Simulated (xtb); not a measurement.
Property calculation of CH$_{5}$SeSn

- system: CH$_{5}$SeSn, multiplicity 2
- method: GFN2-xTB, GBSA solvent dmf (xtb 6.7.1)

The geometry was optimised with GFN2-xTB.

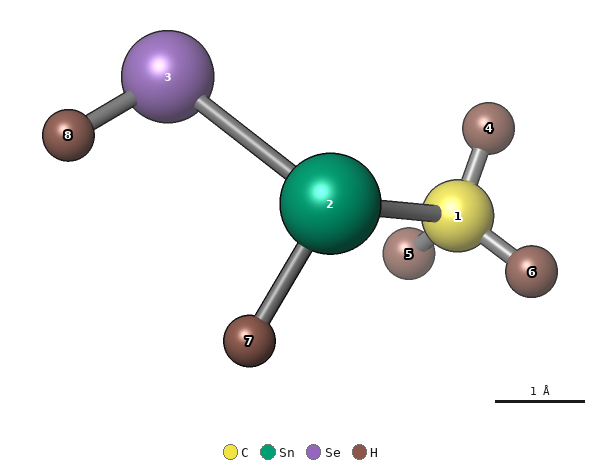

The structure (ball-and-stick view, seen at a tilt; atoms are numbered from 1 in the order of the input). Sticks mark near contacts. Bond lengths as drawn: C–H 1.08 Å, C–Sn 2.27 Å, H–Se 1.43 Å, H–Sn 1.81 Å and Se–Sn 2.60 Å.

**Summary**

- outcome: converged
- electrons treated: 19
- total energy: −9.968227 hartree
- dispersion energy: −0.004782 hartree
- solvation energy: −0.009937 hartree
- basis functions: 29
- dipole moment: 3.08 D
- hardware: 1 thread of AMD EPYC (Zen 3), 176 GiB of memory available, shared host
- peak memory: 0.069 GiB

**Input (in.coord)**
```
$coord angs
    -0.8277760     1.1999180    -0.1246310  C
     1.1837500     0.1465810    -0.2160930  Sn
     0.7184360    -1.7513390     1.4988670  Se
    -0.9953240     1.5801810     0.8775900  H
    -1.5788790     0.4587310    -0.3721640  H
    -0.8575390     2.0141250    -0.8389210  H
     1.0360620    -0.9092680    -1.6837830  H
     1.4134700    -2.7960290     0.8032340  H
$end
```

Run as:
```bash
xtb in.coord --chrg 0 --uhf 1 --gfn 2 --wbo --ceh --gbsa dmf --parallel 1 | tee xtb.out
```

**The program's output**
```
* xtb version 6.7.1
   ID    Z sym.   atoms
    1    6 C      1
    2   50 Sn     2
    3   34 Se     3
    4    1 H      4-8

           -------------------------------------------------
          |                Calculation Setup                |
           -------------------------------------------------

          program call               : xtb in.coord --chrg 0 --uhf 1 --gfn 2 --wbo --ceh --gbsa dmf --parallel 1
          coordinate file            : in.coord
          omp threads                :                     1

------------------------------------
 Calculation of CEH charges
 CEH charges written to ceh.charges
------------------------------------

           -------------------------------------------------
          |                 G F N 2 - x T B                 |
           -------------------------------------------------

      * Hamiltonian:
        H0-scaling (s, p, d)           1.850000    2.230000    2.230000
        zeta-weighting                 0.500000
      * Dispersion:
        s8                             2.700000
        a1                             0.520000
        a2                             5.000000
        s9                             5.000000
      * Repulsion:
        kExp                           1.500000    1.000000
        rExp                           1.000000
      * Coulomb:
        alpha                          2.000000
        third order                    shell-resolved
        anisotropic                    true
        a3                             3.000000
        a5                             4.000000
        cn-shift                       1.200000
        cn-exp                         4.000000
        max-rad                        5.000000

      * Solvation model:               GBSA
        Solvent                        dmf
        Parameter file                 internal GFN2-xTB/GBSA
        Dielectric constant                3.7000E+01
        Reference state                gsolv [1 M gas/solution]
        Free energy shift                  3.3571E-03 Eh       2.1066E+00 kcal/mol
        Temperature                        2.9815E+02 K
        Density                            9.5000E-01 kg/L
        Solvent mass                       7.3100E+01 g/mol
        Interaction kernel             Still
        Born radius scaling (c1)           1.7181E+00
        Born radii integrator          GBOBC
        Born offset                        0.0000E+00 a0       0.0000E+00 AA
        H-bond correction              true
        Ion screening                  false
        Surface tension                    1.0000E-05 Eh       1.5569E+01 dyn/cm
        Grid points                               230 per atom

          ...................................................
          :                      SETUP                      :
          :.................................................:
          :  # basis functions                  29          :
          :  # atomic orbitals                  27          :
          :  # shells                           13          :
          :  # electrons                        19          :
          :  max. iterations                   250          :
          :  Hamiltonian                  GFN2-xTB          :
          :  restarted?                      false          :
          :  GBSA solvation                   true          :
          :  PC potential                    false          :
          :  electronic temp.          300.0000000     K    :
          :  accuracy                    1.0000000          :
          :  -> integral cutoff          0.2500000E+02      :
          :  -> integral neglect         0.1000000E-07      :
          :  -> SCF convergence          0.1000000E-05 Eh   :
          :  -> wf. convergence          0.1000000E-03 e    :
          :  Broyden damping             0.4000000          :
          :  net charge                          0          :
          :  unpaired electrons                  1          :
          ...................................................

 iter      E             dE          RMSdq      gap      omega  full diag
   1     -9.8369752 -0.983698E+01  0.806E+00    4.00       0.0  T
   2     -9.7478920  0.890832E-01  0.130E+01    4.83       1.0  T
   3    -10.0034298 -0.255538E+00  0.639E+00    4.89       1.0  T
   4    -10.0226830 -0.192532E-01  0.286E+00    4.78       1.0  T
   5    -10.0315655 -0.888251E-02  0.909E-01    4.73       1.0  T
   6    -10.0317744 -0.208884E-03  0.741E-01    4.70       1.0  T
   7    -10.0324191 -0.644705E-03  0.290E-01    4.73       1.0  T
   8    -10.0324051  0.140197E-04  0.254E-01    4.73       1.0  T
   9    -10.0324445 -0.394538E-04  0.165E-01    4.73       1.0  T
  10    -10.0324569 -0.123399E-04  0.555E-02    4.73       1.0  T
  11    -10.0324590 -0.209166E-05  0.178E-02    4.73       2.0  T
  12    -10.0324594 -0.471188E-06  0.320E-03    4.73      11.1  T
  13    -10.0324594  0.351041E-08  0.302E-03    4.73      11.7  T
  14    -10.0324595 -0.112374E-07  0.733E-04    4.73      48.3  T
  15    -10.0324595 -0.240698E-09  0.354E-04    4.73      99.9  T

   *** convergence criteria satisfied after 15 iterations ***

         #    Occupation            Energy/Eh            Energy/eV
      -------------------------------------------------------------
         1        2.0000           -0.7974353             -21.6993
       ...           ...                  ...                  ...
         4        2.0000           -0.4825263             -13.1302
         5        2.0000           -0.4813929             -13.0994
         6        2.0000           -0.4741138             -12.9013
         7        2.0000           -0.4253156             -11.5734
         8        2.0000           -0.4152732             -11.3002
         9        2.0000           -0.3952576             -10.7555
        10        1.0000           -0.3727171             -10.1421 (HOMO)
        11                         -0.1987502              -5.4083 (LUMO)
        12                         -0.1871101              -5.0915
        13                         -0.1634596              -4.4480
        14                         -0.1259181              -3.4264
        15                         -0.0737702              -2.0074
       ...                                ...                  ...
        27                          0.9573773              26.0516
      -------------------------------------------------------------
                  HL-Gap            0.1739668 Eh            4.7339 eV
             Fermi-level           -0.3348605 Eh           -9.1120 eV

 SCC (total)                   0 d,  0 h,  0 min,  0.007 sec
 SCC setup                      ...        0 min,  0.000 sec (  4.197%)
 Dispersion                     ...        0 min,  0.000 sec (  0.631%)
 classical contributions        ...        0 min,  0.000 sec (  0.191%)
 integral evaluation            ...        0 min,  0.001 sec ( 13.996%)
 iterations                     ...        0 min,  0.004 sec ( 55.511%)
 molecular gradient             ...        0 min,  0.002 sec ( 23.282%)
 printout                       ...        0 min,  0.000 sec (  1.868%)

         :::::::::::::::::::::::::::::::::::::::::::::::::::::
         ::                     SUMMARY                     ::
         :::::::::::::::::::::::::::::::::::::::::::::::::::::
         :: total energy              -9.968227263773 Eh    ::
         :: total w/o Gsasa/hb        -9.959395146574 Eh    ::
         :: gradient norm              0.005857351277 Eh/a0 ::
         :: HOMO-LUMO gap              4.733877962509 eV    ::
         ::.................................................::
         :: SCC energy               -10.032456952933 Eh    ::
         :: -> isotropic ES            0.006595089869 Eh    ::
         :: -> anisotropic ES          0.001687517207 Eh    ::
         :: -> anisotropic XC          0.003507685505 Eh    ::
         :: -> dispersion             -0.004782372535 Eh    ::
         :: -> Gsolv                  -0.009937399515 Eh    ::
         ::    -> Gelec               -0.001105282316 Eh    ::
         ::    -> Gsasa               -0.009424180403 Eh    ::
         ::    -> Ghb                 -0.002765005886 Eh    ::
         ::    -> Gshift               0.003357069090 Eh    ::
         :: repulsion energy           0.064229689160 Eh    ::
         :: add. restraining           0.000000000000 Eh    ::
         :: total charge               0.000000000000 e     ::
         :::::::::::::::::::::::::::::::::::::::::::::::::::::

           -------------------------------------------------
          |                Property Printout                |
           -------------------------------------------------

    * Orbital Energies and Occupations

         #    Occupation            Energy/Eh            Energy/eV
      -------------------------------------------------------------
         1        2.0000           -0.7974353             -21.6993
         2        2.0000           -0.7446933             -20.2641
         3        2.0000           -0.5855616             -15.9339
         4        2.0000           -0.4825263             -13.1302
         5        2.0000           -0.4813929             -13.0994
         6        2.0000           -0.4741138             -12.9013
         7        2.0000           -0.4253156             -11.5734
         8        2.0000           -0.4152732             -11.3002
         9        2.0000           -0.3952576             -10.7555
        10        1.0000           -0.3727171             -10.1421 (HOMO)
        11                         -0.1987502              -5.4083 (LUMO)
        12                         -0.1871101              -5.0915
        13                         -0.1634596              -4.4480
        14                         -0.1259181              -3.4264
        15                         -0.0737702              -2.0074
        16                         -0.0653537              -1.7784
        17                         -0.0354534              -0.9647
        18                         -0.0149193              -0.4060
        19                          0.0942777               2.5654
        20                          0.1112939               3.0285
        21                          0.1496815               4.0730
       ...                                ...                  ...
        27                          0.9573773              26.0516
      -------------------------------------------------------------
                  HL-Gap            0.1739668 Eh            4.7339 eV
             Fermi-level           -0.3348605 Eh           -9.1120 eV

     #   Z          covCN         q      C6AA      α(0)
     1   6 C        3.624    -0.164    24.184     7.087
     2  50 Sn       2.596     0.230   389.793    39.174
     3  34 Se       1.793    -0.333   247.112    27.393
     4   1 H        0.925     0.066     2.131     2.283
     5   1 H        0.926     0.073     2.049     2.239
     6   1 H        0.925     0.062     2.179     2.308
     7   1 H        0.879    -0.139     7.173     4.193
     8   1 H        0.926     0.205     1.073     1.620

 Mol. C6AA /au·bohr⁶  :       2327.018908
 Mol. C8AA /au·bohr⁸  :     165520.327877
 Mol. α(0) /au        :         86.296281

Wiberg/Mayer (AO) data.
largest (>0.10) Wiberg bond orders for each atom

 ---------------------------------------------------------------------------
     #   Z sym  total        # sym  WBO       # sym  WBO       # sym  WBO
 ---------------------------------------------------------------------------
     1   6 C    3.920 --     6 H    0.969     4 H    0.966     5 H    0.959
                             2 Sn   0.782     3 Se   0.157
     2  50 Sn   2.608 --     3 Se   0.932     7 H    0.794     1 C    0.782
     3  34 Se   2.112 --     2 Sn   0.932     8 H    0.928     1 C    0.157
     4   1 H    0.996 --     1 C    0.966
     5   1 H    0.995 --     1 C    0.959
     6   1 H    0.996 --     1 C    0.969
     7   1 H    0.968 --     2 Sn   0.794
     8   1 H    0.958 --     3 Se   0.928
 ---------------------------------------------------------------------------

Topologies differ in total number of bonds
Writing topology from bond orders to xtbtopo.mol

molecular dipole:
                 x           y           z       tot (Debye)
 q only:        0.151       0.446      -0.286
   full:        0.364       1.115      -0.311       3.085
molecular quadrupole (traceless):
                xx          xy          yy          xz          yz          zz
 q only:        2.527      -1.720       2.923       0.378       1.035      -5.450
  q+dip:        5.403      -0.358       1.600       0.523       4.043      -7.003
   full:        5.569      -0.049       2.065       0.220       3.083      -7.634

           -------------------------------------------------
          | TOTAL ENERGY               -9.968227263773 Eh   |
          | GRADIENT NORM               0.005857351277 Eh/α |
          | HOMO-LUMO GAP               4.733877962509 eV   |
           -------------------------------------------------

------------------------------------------------------------------------
------------------------------------------------------------------------
 total:
 *  cpu-time:     0 d,  0 h,  0 min,  0.025 sec
 * ratio c/w:     1.000 speedup
 SCF:
 *  cpu-time:     0 d,  0 h,  0 min,  0.008 sec
 * ratio c/w:     1.000 speedup
```
